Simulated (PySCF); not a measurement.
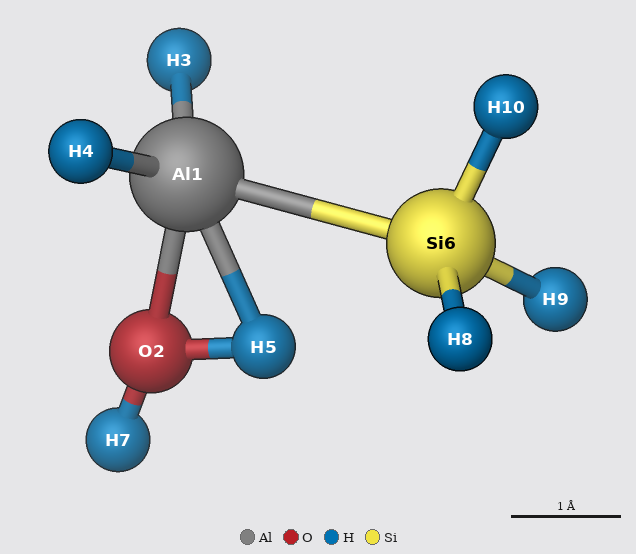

The picture comes from a calculation with PySCF.

Orthographic view with a scale bar. Geometry: start.

Give an XYZ file in the frame of the picture: x to the right, y up, z towards the viewer, origin at the mean of the atomic positions.

```xyz
10
AlH7OSi
Al  -0.99   0.71  -0.15
O   -1.32  -0.92  -0.86
H   -1.06   1.76  -1.31
H   -1.97   0.92   1.06
H   -0.28  -0.88  -0.45
Si   1.36   0.07   0.56
H   -1.63  -1.74  -1.26
H    1.53  -0.81   1.73
H    2.41  -0.44  -0.35
H    1.96   1.34   1.03
```

A run of the PBE0-D4/def2-SVP calculation behind this (10 atoms in its input) took 71 s on 4 threads of Arm Neoverse V2. The host was shared, so the time is rough.
